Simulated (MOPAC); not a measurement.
## Run report: CH$_{2}$AlN, single-point calculation

CH$_{2}$AlN (AlH2(CN)), SMILES [H][Al]([H])[C]#N, computed with PM6-D3H4, closed shell, dispersion D3H4, COSMO solvent dmso (MOPAC 23.2.5).

The geometry comes from this level: GFN2-xTB.

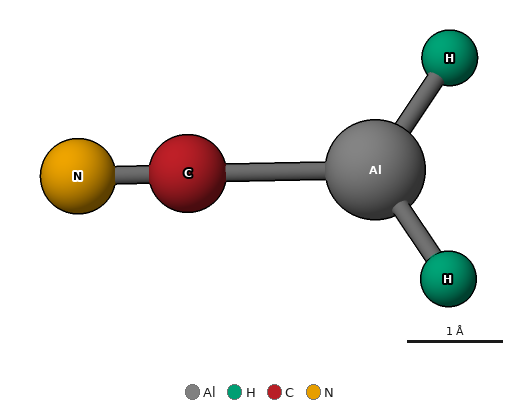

Fig. 1: The input geometry (ball-and-stick view, seen at a tilt). Sticks mark near contacts. Bond lengths as drawn: Al–C 1.98 Å, Al–H 1.55 Å and C–N 1.15 Å.

**The input (ch2aln.mop)**
```
PM6-D3H4 1SCF EPS=46.8 BONDS THREADS=1 AUX(PRECISION=6)
CH2AlN charge 0
[H][Al]([H])[C]#N
Al
H 1 r2
H 1 r3 2 a3
C 1 r4 2 a4 3 d4
N 4 r5 2 a5 1 d5

r2 1.545087
r3 1.545873
a3 119.540050
r4 1.976644
a4 120.084400
d4 -179.955090
r5 1.154111
a5 153.755380
d5 179.967590
```

Hardware: 1 thread of Intel Xeon (Sapphire Rapids), 128 GiB of memory available, shared host.

Launch command:
```bash
mopac ch2aln.mop
```

**Output**
```
MOPAC v23.2.5
PM6-D3H4 CALCULATION RESULTS

 *  PM6-D3H4   - CORRECT DISPERSION AND HYDROGEN BOND TERMS USING THE D3H4 METHOD
 *  EPS=46.8   - USE COSMO IMPLICIT SOLVATION MODEL
 *  1SCF       - DO 1 SCF AND THEN STOP
 *  THREADS=1  - MULTI-THREADING NOT USED
 *  AUX        - OUTPUT AUXILIARY INFORMATION
 *  BONDS      - FINAL BOND-ORDER MATRIX TO BE PRINTED
PM6-D3H4 1SCF EPS=46.8 BONDS THREADS=1 AUX(PRECISION=6) SYMMETRY
 CH2AlN charge 0
 [H][Al]([H])[C]#N
  ATOM    CHEMICAL      BOND LENGTH      BOND ANGLE     TWIST ANGLE
 NUMBER    SYMBOL       (ANGSTROMS)      (DEGREES)       (DEGREES)
   (I)                     NA:I           NB:NA:I       NC:NB:NA:I       NA    NB    NC
     1      Al          0.00000000       0.0000000       0.0000000        0     0     0
     2       H          1.54508700  *    0.0000000       0.0000000        1     0     0
     3       H          1.54587300  *  119.5400500  *    0.0000000        1     2     0
     4       C          1.97664400  *  120.0844000  * -179.9550900  *     1     2     3
     5       N          1.15411100  *  153.7553800  *  179.9675900  *     4     2     1

          CARTESIAN COORDINATES

    NO.       ATOM           X           Y           Z

     1        Al          0.0000      0.0000      0.0000
     2         H          1.5451      0.0000      0.0000
     3         H         -0.7622      1.3449      0.0000
     4         C         -0.9908     -1.7104      0.0013
     5         N         -1.5637     -2.7123      0.0018

           Empirical Formula: C H2 N Al  =     5 atoms

      MOLECULAR POINT GROUP   :   C2v

      RHF CALCULATION, NO. OF DOUBLY OCCUPIED LEVELS = 7

 -------------------------------------------------------------------------------
 PM6-D3H4 1SCF EPS=46.8 BONDS THREADS=1 AUX(PRECISION=6) SYMMETRY
 CH2AlN charge 0
 [H][Al]([H])[C]#N

     1SCF WAS SPECIFIED, SO BFGS WAS NOT USED
     SCF FIELD WAS ACHIEVED

                              PM6-D3H4 CALCULATION

          FINAL HEAT OF FORMATION =         84.34910 KCAL/MOL =     352.91665 KJ/MOL
          VAN DER WAALS AREA      =        101.62 SQUARE ANGSTROMS

          DIELECTRIC ENERGY       =         -0.42602 EV
          COSMO AREA              =        101.62 SQUARE ANGSTROMS
          COSMO VOLUME            =         86.63 CUBIC ANGSTROMS

          IONIZATION POTENTIAL    =         11.953101 EV
          HOMO LUMO ENERGIES (EV) =        -11.953  0.206
          NO. OF FILLED LEVELS    =          7
          MOLECULAR WEIGHT        =         55.0150         POINT GROUP:  C2v

          MOLECULAR DIMENSIONS (Angstroms)

            Atom       Atom       Distance
            N     5    H     3     4.13563
            H     3    H     2     2.52416
            C     4   Al     1     0.00041

          SCF CALCULATIONS        =          2

          WALL-CLOCK TIME         =      0.012 SECONDS
          COMPUTATION TIME        =      0.011 SECONDS

  ATOM    CHEMICAL      BOND LENGTH      BOND ANGLE     TWIST ANGLE
 NUMBER    SYMBOL       (ANGSTROMS)      (DEGREES)       (DEGREES)
   (I)                     NA:I           NB:NA:I       NC:NB:NA:I       NA    NB    NC
     1      Al          0.00000000       0.0000000       0.0000000        0     0     0
     2       H          1.54508700  *    0.0000000       0.0000000        1     0     0
     3       H          1.54587300  *  119.5400500  *    0.0000000        1     2     0
     4       C          1.97664400  *  120.0844000  * -179.9550900  *     1     2     3
     5       N          1.15411100  *  153.7553800  *  179.9675900  *     4     2     1

                             CARTESIAN COORDINATES

   1   Al        0.000000000     0.000000000     0.000000000
   2    H        1.545087000     0.000000000     0.000000000
   3    H       -0.762164582     1.344926943     0.000000000
   4    C       -0.990842543    -1.710365681     0.001340632
   5    N       -1.563663580    -2.712287840     0.001837279

           Empirical Formula: C H2 N Al  =     5 atoms

      MOLECULAR POINT GROUP   :   C2v

                  EIGENVALUES
 -31.26497 -17.91890 -14.93342 -13.64950 -13.58634 -12.15419 -11.95310   0.20647
   1.55626   2.11678   2.39138   4.89590   5.65035   6.27200 102.19552 102.20324
 102.34324 103.81761 103.92820

              NET ATOMIC CHARGES AND DIPOLE CONTRIBUTIONS

  ATOM NO.   TYPE          CHARGE      No. of ELECS.   s-Pop       p-Pop       d-Pop
    1         Al           0.553771        2.4462     1.03191     1.38593     0.02840
    2          H          -0.065981        1.0660     1.06598
    3          H          -0.065831        1.0658     1.06583
    4          C          -0.054825        4.0548     1.28387     2.77095
    5          N          -0.367134        5.3671     1.80583     3.56130
 DIPOLE           X         Y         Z       TOTAL
 POINT-CHG.     2.770     4.808    -0.004     5.549
 HYBRID        -0.259    -0.441     0.001     0.512
 SUM            2.511     4.367    -0.003     5.037

          ATOMIC ORBITAL ELECTRON POPULATIONS

     Atom    s        px        py        pz      x^2-y^2     xz        z^2       yz        xy
    1 Al   1.03191   0.74757   0.62560   0.01276   0.00995   0.00045   0.00555   0.00134   0.01110
    2  H   1.06598
    3  H   1.06583
    4  C   1.28387   0.89958   1.02409   0.84729
    5  N   1.80583   1.18499   1.23815   1.13816

          BONDING CONTRIBUTION OF EACH M.O.

  1.5044  1.1593  1.5859  1.9700  1.9865  1.1882  2.0555 -0.5080 -1.9468 -1.4724
 -1.8635 -1.8228 -1.8097 -1.9301 -0.0000 -0.0195 -0.0062 -0.0366 -0.0342

            (VALENCIES)   BOND ORDERS

     1 Al     (2.775)     3  H 0.970     2  H 0.969     4  C 0.790     5  N 0.046

     2  H     (0.996)     1 Al 0.969     3  H 0.014

     3  H     (0.996)     1 Al 0.970     2  H 0.014

     4  C     (3.715)     5  N 2.911     1 Al 0.790

     5  N     (2.968)     4  C 2.911     1 Al 0.046

 *                    *
 * JOB ENDED NORMALLY *
 *                    *

 TOTAL JOB TIME:             0.02 SECONDS

 == MOPAC DONE ==
```

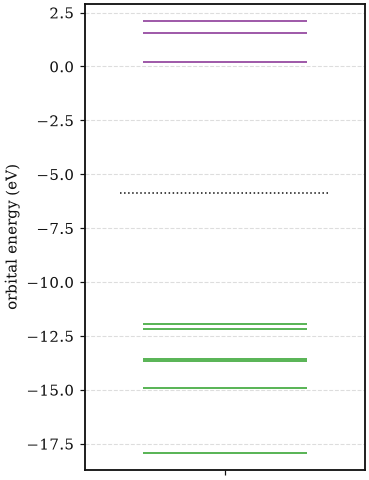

Fig. 2: Orbital energies near the frontier; the dotted line parts filled from empty levels, and levels within 0.02 eV of each other stand side by side. Highest filled −11.95 eV, lowest empty 0.21 eV, 12.16 eV apart.

**Summary**

```tsv
quantity	value
outcome	converged
heat of formation	84.35 kcal/mol
basis functions	19
HOMO	−11.95 eV
LUMO	0.21 eV
dipole moment	5.04 D
peak memory	0.07 GiB
```

MOPAC's energies along a path are heats of formation.
